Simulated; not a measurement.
**Al: molecular dynamics (part 1 of 3)**

System: Al (slab, 19 atoms in the cell).
Method: DFT PBE-D3(BJ), scalar-relativistic, plane waves, PAW, no spin polarisation.

The input holds or restrains some coordinates. It belongs to a series of runs on one base structure; here: dynamics from the last frame of the run before. Figures and captions count atoms from 1; the log counts them from 0 in places.

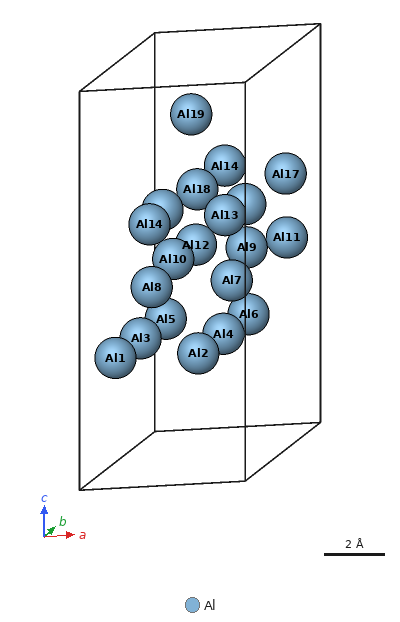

**Figure 1.** The structure as given in the input (spheres-only view of the cell of the calculation, with the vacuum cut short, seen slightly off an axis; atoms are numbered from 1 in the order of the input).

**Input**
```yaml
crystal:
  lattice:
    - [5.727565, 0.0, 0.0]
    - [4.295674, 7.440325, 0.0]
    - [0.0, 0.0, 16.676537]
  atoms:
    - { symbol: Al, position: [0.1666667, 0.1111111, 0.0599645] }
    - { symbol: Al, position: [0.6666667, 0.1111111, 0.0599645] }
    - { symbol: Al, position: [0.1666667, 0.4444444, 0.0599645] }
    - { symbol: Al, position: [0.6666667, 0.4444444, 0.0599645] }
    - { symbol: Al, position: [0.1666667, 0.7777778, 0.0599645] }
    - { symbol: Al, position: [0.6666667, 0.7777778, 0.0599645] }
    - { symbol: Al, position: [-0.18945621, 0.23946657, 0.19362552] }
    - { symbol: Al, position: [0.34033279, 0.21037389, 0.19209009] }
    - { symbol: Al, position: [-0.26806778, 0.60972515, 0.21866799] }
    - { symbol: Al, position: [0.32302157, 0.53388244, 0.21162642] }
    - { symbol: Al, position: [-0.14667295, 0.87689699, 0.20444226] }
    - { symbol: Al, position: [0.28699842, 0.91392702, 0.19549929] }
    - { symbol: Al, position: [-0.14750958, 0.05909586, 0.35093731] }
    - { symbol: Al, position: [0.42277756, 0.00011614, 0.34714991] }
    - { symbol: Al, position: [-0.16267394, 0.35988972, 0.33737908] }
    - { symbol: Al, position: [0.34020498, 0.35323587, 0.33558209] }
    - { symbol: Al, position: [-0.06474993, 0.68077712, 0.36004235] }
    - { symbol: Al, position: [0.39274922, 0.69990461, 0.33508103] }
    - { symbol: Al, position: [0.27381971, 0.88027213, 0.47155224] }
basis:
  ecutwfc: 420.0
kpoints:
  mp_grid: { grid: [3, 2, 1] }
hamiltonian:
  xc: pbe
  dispersion: d3bj
scf:
  occupations: { method: fermi_dirac, width: 0.1 }
  lower_state_search: "off"
md:
  timestep: 2
  n_steps: 200
  ensemble: nvt_langevin
  temperature: 1400.0
  initial_velocities: maxwell_boltzmann
  seed: 570572
  friction: 0.005
  constraints: [{ sites: [0, 1, 2, 3, 4, 5] }]
```

Machine: 1 thread of Arm Neoverse V2, 24 GiB of memory available, shared host.

Launched with:
```bash
dft run input.yaml --threads 1 --pin off --max-ram 3072MiB --backend cpu --events-out ev --progress --plain --runs-dir out
```

**The program's output**
```
Warning: md: disabling space-group detection — thermal motion breaks the input geometry's symmetry, so no spatial operation reduces the k-mesh or symmetrises the density; time reversal is kept, so that k and −k are solved as one point where they differ and the mesh holds both, and exact exchange and, on two spinor components, a DFT+U term hold to it where the run has them: on two components no moment then forms, and a state that bears one, which a typed moment (crystal.atoms[].spin; refused beside efield: under a hybrid functional) reaches, can lie lower, under hf by electronvolts; crystal.symmetry.detect: false (a key that needs symmetry detection or time reversal refuses this as the deck is read) with time_reversal: false beside it drops time reversal too
Engine: dft, aarch64-unknown-linux-gnu
Pseudopotentials: kind: paw
Pseudopotential: Al, paw, valence charge 3, recommended cutoff 420 eV (normal), Al.paw
Functional definition: PBE
  parameter kappa = 0.804
  parameter beta = 0.06672455060314922
  exchange = pbe_x(kappa = kappa, mu = beta*pi^2/3)
  correlation = pbe_c(beta = beta)
Crystal: 19 atoms, lattice volume = 710.670 Å³
Basis set: ecut = 420 eV, 13925 PW (Γ), exchange–correlation on 80×120×240 points (8 copies of the dense FFT grid, shifted against one another)
Bands: 48, of which v1, the nominal top of the filled ones, is band 29 counted from 1 (28 counted from 0)
Symmetry: 1 space group operations
k-points: 4 of 6 (time reversal used)
Non-local potential: Al, projectors of the file, l = 0: 2, l = 1: 2, l = 2: 1
PAW form: soft (Blöchl's): semilocal exchange-correlation on the pseudo side does not see the compensation charge
PAW one-centre angular grid: Al, 110 points (default); XC on 64 Gauss nodes
Initial density: superposition of atomic densities (neutral atoms: chi_scale 0, normalization atom), corrected by the library's trained network
Initial wavefunctions: pseudopotential atomic-orbital guess
Functional: x = pbe(κ = 0.804, μ = 0.2195149727645171), c = pbe(β = 0.06672455060314922)
SCF iter   1: F=—  HF=-10211.134968 eV  |F-HF|=—  |Δ(HF+E_count)|=         —  Δρ=2.22e-3  dr2=2.67e-1  ethr=1.77e-3  ⟨swp⟩=12.0  Hψ=1215  notcnv=0  defer=1
preconditioner: auto → LDOS  [metal: Δε(μ)=0.158 eV  Ē_g=6.054 eV  σ=0.100 eV  W_gap=0.37  n_scr=70 (ndim 8)  ℏωp=10.5 eV  f_vac=0.377  D(μ)=8.64/eV (n_scr^D=40)  β→1.0]
SCF iter   2: F=—  HF=-10211.111425 eV  |F-HF|=—  |Δ(HF+E_count)|=   2.35e-2  Δρ=1.09e-3  dr2=3.07e-2  ethr=4.68e-4  ⟨swp⟩=4.0  Hψ=370  notcnv=0  defer=9
SCF iter   3: F=—  HF=-10211.107856 eV  |F-HF|=—  |Δ(HF+E_count)|=   3.57e-3  Δρ=3.29e-4  dr2=7.47e-3  ethr=5.39e-5  ⟨swp⟩=2.2  Hψ=318  notcnv=0  defer=9
SCF iter   4: F=—  HF=-10211.107322 eV  |F-HF|=—  |Δ(HF+E_count)|=   5.34e-4  Δρ=1.08e-4  dr2=4.84e-4  ethr=1.31e-5  ⟨swp⟩=2.2  Hψ=297  notcnv=0  defer=9
SCF iter   5: F=—  HF=-10211.107269 eV  |F-HF|=—  |Δ(HF+E_count)|=   5.30e-5  Δρ=2.90e-5  dr2=5.06e-5  ethr=8.50e-7  ⟨swp⟩=2.2  Hψ=237  notcnv=0  defer=9
SCF iter   6: F=—  HF=-10211.107271 eV  |F-HF|=—  |Δ(HF+E_count)|=   2.46e-6  Δρ=8.64e-6  dr2=1.31e-6  ethr=8.89e-8  ⟨swp⟩=2.0  Hψ=273  notcnv=0  defer=9
SCF iter   7: F=—  HF=-10211.107215 eV  |F-HF|=—  |Δ(HF+E_count)|=   5.61e-5  Δρ=2.70e-6  dr2=1.27e-7  ethr=2.29e-9  ⟨swp⟩=2.0  Hψ=310  notcnv=0  defer=7
SCF iter   8: F=-10211.107215 eV  HF=-10211.107215 eV  |F-HF|=1.32e-9  |Δ(HF+E_count)|=   4.32e-8  Δρ=6.74e-7  dr2=6.49e-9  ethr=3.33e-11  ⟨swp⟩=5.2  Hψ=678  notcnv=0
SCF 1 converged in 8 iterations: F = -10211.107215 eV  dr2 = 6.49e-9
  greatest PAW one-centre occupation: 0.554 electrons in one spin orbital (limit 2), on the Al atom at site 18 (counted from 0), in its partial waves of l = 0
md step     0: t =     0.00 fs  T =  1400.0 K  F+E_penalty+E_count = -10211.10721541 eV  E_kin = 2.352532 eV  (8 SCF iters)
Initial density: handed on by an earlier stage of this run
Initial wavefunctions: those handed on with the density
iter 1 solved again at ethr=2.42e-5 eV; its pass at ethr=3.10e-3 eV (dr2=1.38e-2 eV) is discarded
SCF iter   1: F=—  HF=-10211.085637 eV  |F-HF|=—  |Δ(HF+E_count)|=         —  Δρ=6.60e-4  dr2=1.09e-2  ethr=2.42e-5  ⟨swp⟩=2.0  Hψ=1069  notcnv=0
preconditioner: auto → LDOS  [metal: Δε(μ)=0.173 eV  Ē_g=6.033 eV  σ=0.100 eV  W_gap=0.41  n_scr=70 (ndim 8)  ℏωp=10.5 eV  f_vac=0.376  D(μ)=8.78/eV (n_scr^D=40)  β→1.0]
SCF iter   2: F=—  HF=-10211.084163 eV  |F-HF|=—  |Δ(HF+E_count)|=   1.47e-3  Δρ=3.92e-4  dr2=6.16e-3  ethr=1.92e-5  ⟨swp⟩=2.5  Hψ=277  notcnv=0
SCF iter   3: F=—  HF=-10211.083415 eV  |F-HF|=—  |Δ(HF+E_count)|=   7.48e-4  Δρ=7.39e-5  dr2=1.45e-4  ethr=1.08e-5  ⟨swp⟩=2.2  Hψ=301  notcnv=0
SCF iter   4: F=—  HF=-10211.083405 eV  |F-HF|=—  |Δ(HF+E_count)|=   1.00e-5  Δρ=1.88e-5  dr2=9.67e-6  ethr=2.55e-7  ⟨swp⟩=2.2  Hψ=318  notcnv=0
SCF iter   5: F=—  HF=-10211.083332 eV  |F-HF|=—  |Δ(HF+E_count)|=   7.25e-5  Δρ=5.57e-6  dr2=3.57e-7  ethr=1.70e-8  ⟨swp⟩=2.8  Hψ=306  notcnv=0
SCF iter   6: F=—  HF=-10211.083332 eV  |F-HF|=—  |Δ(HF+E_count)|=   5.15e-8  Δρ=1.52e-6  dr2=2.66e-8  ethr=6.26e-10  ⟨swp⟩=2.2  Hψ=333  notcnv=0
SCF iter   7: F=-10211.083332 eV  HF=-10211.083332 eV  |F-HF|=1.51e-9  |Δ(HF+E_count)|=   4.34e-9  Δρ=3.64e-7  dr2=2.63e-9  ethr=3.33e-11  ⟨swp⟩=4.8  Hψ=571  notcnv=0
SCF 2 converged in 7 iterations: F = -10211.083332 eV  dr2 = 2.63e-9
  greatest PAW one-centre occupation: 0.555 electrons in one spin orbital (limit 2), on the Al atom at site 18 (counted from 0), in its partial waves of l = 0
md step     1: t =     2.00 fs  T =  1270.9 K  F+E_penalty+E_count = -10211.08333247 eV  E_kin = 2.135641 eV  (7 SCF iters)
[... from here on the SCF iterations and repeated set-up lines of each step are left out, up to the last step ...]
SCF 3 converged in 7 iterations: F = -10211.055909 eV  dr2 = 1.77e-9
md step     2: t =     4.00 fs  T =  1222.8 K  F+E_penalty+E_count = -10211.05590936 eV  E_kin = 2.054736 eV  (7 SCF iters)
md step     3: t =     6.00 fs  T =  1221.6 K  F+E_penalty+E_count = -10211.03360512 eV  E_kin = 2.052724 eV  (6 SCF iters)
md step     4: t =     8.00 fs  T =  1175.2 K  F+E_penalty+E_count = -10211.00919307 eV  E_kin = 1.974723 eV  (7 SCF iters)
md step     5: t =    10.00 fs  T =  1188.7 K  F+E_penalty+E_count = -10210.97289116 eV  E_kin = 1.997512 eV  (5 SCF iters)
md step     6: t =    12.00 fs  T =  1185.4 K  F+E_penalty+E_count = -10210.92224093 eV  E_kin = 1.991849 eV  (5 SCF iters)
md step     7: t =    14.00 fs  T =  1117.3 K  F+E_penalty+E_count = -10210.85954044 eV  E_kin = 1.877443 eV  (5 SCF iters)
md step     8: t =    16.00 fs  T =  1002.2 K  F+E_penalty+E_count = -10210.79047613 eV  E_kin = 1.684056 eV  (5 SCF iters)
md step     9: t =    18.00 fs  T =   989.7 K  F+E_penalty+E_count = -10210.71710814 eV  E_kin = 1.663114 eV  (5 SCF iters)
md step    10: t =    20.00 fs  T =  1001.1 K  F+E_penalty+E_count = -10210.63810758 eV  E_kin = 1.682233 eV  (7 SCF iters)
md step    11: t =    22.00 fs  T =  1077.5 K  F+E_penalty+E_count = -10210.56321110 eV  E_kin = 1.810618 eV  (5 SCF iters)
md step    12: t =    24.00 fs  T =  1016.8 K  F+E_penalty+E_count = -10210.50369370 eV  E_kin = 1.708678 eV  (5 SCF iters)
md step    13: t =    26.00 fs  T =  1080.8 K  F+E_penalty+E_count = -10210.46086801 eV  E_kin = 1.816216 eV  (5 SCF iters)
md step    14: t =    28.00 fs  T =  1095.0 K  F+E_penalty+E_count = -10210.43600305 eV  E_kin = 1.839963 eV  (5 SCF iters)
md step    15: t =    30.00 fs  T =  1063.1 K  F+E_penalty+E_count = -10210.42514585 eV  E_kin = 1.786380 eV  (5 SCF iters)
md step    16: t =    32.00 fs  T =  1115.7 K  F+E_penalty+E_count = -10210.42711382 eV  E_kin = 1.874747 eV  (5 SCF iters)
md step    17: t =    34.00 fs  T =  1064.0 K  F+E_penalty+E_count = -10210.44789582 eV  E_kin = 1.787890 eV  (5 SCF iters)
md step    18: t =    36.00 fs  T =  1101.6 K  F+E_penalty+E_count = -10210.48189284 eV  E_kin = 1.851110 eV  (5 SCF iters)
md step    19: t =    38.00 fs  T =  1222.8 K  F+E_penalty+E_count = -10210.52571261 eV  E_kin = 2.054691 eV  (5 SCF iters)
md step    20: t =    40.00 fs  T =  1221.7 K  F+E_penalty+E_count = -10210.57327551 eV  E_kin = 2.052940 eV  (7 SCF iters)
md step    21: t =    42.00 fs  T =  1238.5 K  F+E_penalty+E_count = -10210.62442085 eV  E_kin = 2.081079 eV  (5 SCF iters)
md step    22: t =    44.00 fs  T =  1243.7 K  F+E_penalty+E_count = -10210.67177942 eV  E_kin = 2.089841 eV  (5 SCF iters)
md step    23: t =    46.00 fs  T =  1276.1 K  F+E_penalty+E_count = -10210.71022583 eV  E_kin = 2.144287 eV  (5 SCF iters)
md step    24: t =    48.00 fs  T =  1339.6 K  F+E_penalty+E_count = -10210.74553437 eV  E_kin = 2.251057 eV  (5 SCF iters)
md step    25: t =    50.00 fs  T =  1329.8 K  F+E_penalty+E_count = -10210.77168269 eV  E_kin = 2.234600 eV  (5 SCF iters)
md step    26: t =    52.00 fs  T =  1403.2 K  F+E_penalty+E_count = -10210.78049078 eV  E_kin = 2.357992 eV  (5 SCF iters)
md step    27: t =    54.00 fs  T =  1398.6 K  F+E_penalty+E_count = -10210.76654190 eV  E_kin = 2.350212 eV  (5 SCF iters)
md step    28: t =    56.00 fs  T =  1389.0 K  F+E_penalty+E_count = -10210.73343036 eV  E_kin = 2.334045 eV  (5 SCF iters)
md step    29: t =    58.00 fs  T =  1390.0 K  F+E_penalty+E_count = -10210.67785170 eV  E_kin = 2.335794 eV  (5 SCF iters)
md step    30: t =    60.00 fs  T =  1266.1 K  F+E_penalty+E_count = -10210.60382712 eV  E_kin = 2.127579 eV  (7 SCF iters)
md step    31: t =    62.00 fs  T =  1202.2 K  F+E_penalty+E_count = -10210.51562248 eV  E_kin = 2.020119 eV  (6 SCF iters)
md step    32: t =    64.00 fs  T =  1034.3 K  F+E_penalty+E_count = -10210.41083911 eV  E_kin = 1.737947 eV  (5 SCF iters)
md step    33: t =    66.00 fs  T =   907.1 K  F+E_penalty+E_count = -10210.30987042 eV  E_kin = 1.524259 eV  (5 SCF iters)
md step    34: t =    68.00 fs  T =   917.0 K  F+E_penalty+E_count = -10210.21948090 eV  E_kin = 1.540926 eV  (5 SCF iters)
md step    35: t =    70.00 fs  T =   857.2 K  F+E_penalty+E_count = -10210.15004986 eV  E_kin = 1.440359 eV  (5 SCF iters)
md step    36: t =    72.00 fs  T =   842.7 K  F+E_penalty+E_count = -10210.10743990 eV  E_kin = 1.416091 eV  (5 SCF iters)
md step    37: t =    74.00 fs  T =   773.7 K  F+E_penalty+E_count = -10210.09533001 eV  E_kin = 1.300062 eV  (4 SCF iters)
md step    38: t =    76.00 fs  T =   812.5 K  F+E_penalty+E_count = -10210.13241158 eV  E_kin = 1.365322 eV  (5 SCF iters)
md step    39: t =    78.00 fs  T =   918.7 K  F+E_penalty+E_count = -10210.21476994 eV  E_kin = 1.543831 eV  (5 SCF iters)
md step    40: t =    80.00 fs  T =  1018.2 K  F+E_penalty+E_count = -10210.32077008 eV  E_kin = 1.710975 eV  (7 SCF iters)
md step    41: t =    82.00 fs  T =  1105.6 K  F+E_penalty+E_count = -10210.43172704 eV  E_kin = 1.857794 eV  (5 SCF iters)
md step    42: t =    84.00 fs  T =  1137.1 K  F+E_penalty+E_count = -10210.54555037 eV  E_kin = 1.910724 eV  (5 SCF iters)
md step    43: t =    86.00 fs  T =  1145.1 K  F+E_penalty+E_count = -10210.66045621 eV  E_kin = 1.924190 eV  (5 SCF iters)
md step    44: t =    88.00 fs  T =  1143.0 K  F+E_penalty+E_count = -10210.76693191 eV  E_kin = 1.920623 eV  (5 SCF iters)
md step    45: t =    90.00 fs  T =  1059.4 K  F+E_penalty+E_count = -10210.85676913 eV  E_kin = 1.780115 eV  (5 SCF iters)
md step    46: t =    92.00 fs  T =  1130.7 K  F+E_penalty+E_count = -10210.93219018 eV  E_kin = 1.899988 eV  (5 SCF iters)
md step    47: t =    94.00 fs  T =  1214.2 K  F+E_penalty+E_count = -10210.99764113 eV  E_kin = 2.040242 eV  (5 SCF iters)
md step    48: t =    96.00 fs  T =  1215.1 K  F+E_penalty+E_count = -10211.05037425 eV  E_kin = 2.041862 eV  (5 SCF iters)
md step    49: t =    98.00 fs  T =  1257.1 K  F+E_penalty+E_count = -10211.08580914 eV  E_kin = 2.112407 eV  (5 SCF iters)
md step    50: t =   100.00 fs  T =  1225.9 K  F+E_penalty+E_count = -10211.10905215 eV  E_kin = 2.059903 eV  (7 SCF iters)
md step    51: t =   102.00 fs  T =  1200.2 K  F+E_penalty+E_count = -10211.12317109 eV  E_kin = 2.016836 eV  (5 SCF iters)
md step    52: t =   104.00 fs  T =  1199.2 K  F+E_penalty+E_count = -10211.12725945 eV  E_kin = 2.015116 eV  (4 SCF iters)
md step    53: t =   106.00 fs  T =  1205.0 K  F+E_penalty+E_count = -10211.12010416 eV  E_kin = 2.024917 eV  (5 SCF iters)
md step    54: t =   108.00 fs  T =  1132.4 K  F+E_penalty+E_count = -10211.09835959 eV  E_kin = 1.902887 eV  (5 SCF iters)
md step    55: t =   110.00 fs  T =  1155.8 K  F+E_penalty+E_count = -10211.06632575 eV  E_kin = 1.942179 eV  (5 SCF iters)
md step    56: t =   112.00 fs  T =  1090.7 K  F+E_penalty+E_count = -10211.03704838 eV  E_kin = 1.832791 eV  (5 SCF iters)
md step    57: t =   114.00 fs  T =   980.4 K  F+E_penalty+E_count = -10211.01259117 eV  E_kin = 1.647516 eV  (5 SCF iters)
md step    58: t =   116.00 fs  T =  1021.0 K  F+E_penalty+E_count = -10210.99325214 eV  E_kin = 1.715747 eV  (5 SCF iters)
md step    59: t =   118.00 fs  T =  1012.8 K  F+E_penalty+E_count = -10210.98007523 eV  E_kin = 1.701894 eV  (5 SCF iters)
```

Run time: the PBE-D3(BJ) dynamics run behind this (19 atoms in its input) took 22 min on one thread of Arm Neoverse V2. The machine was shared, so the time is rough. The program was a development build.
